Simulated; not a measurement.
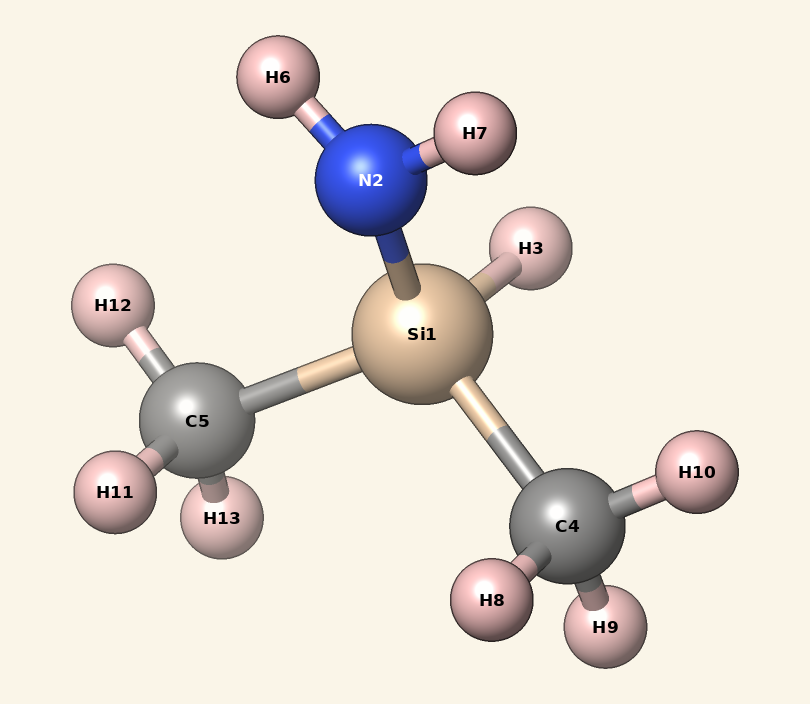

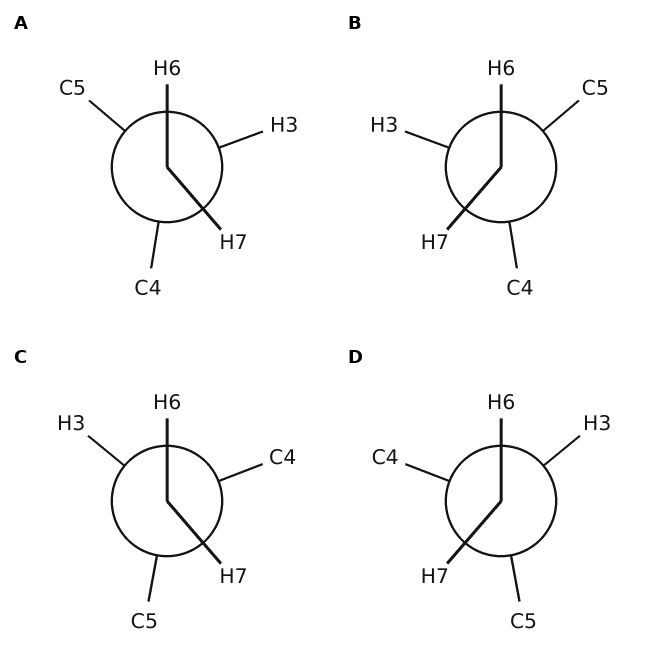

Atoms fade into the background with distance from the viewer. Bonds that would overlap in a projection are set slightly apart. The computed structure is the end point of a PBE0-D4/def2-TZVP optimisation.

### Which Newman projection shows the view along N2–Si1, with N2 in front?

A. The torsion angle H6–N2–Si1–C4 is −171°, antiperiplanar (anti).

The PBE0-D4/def2-TZVP run behind this (13 atoms in its input) needed 25 s of wall time on 4 threads (processor not recorded). The program was a development build.
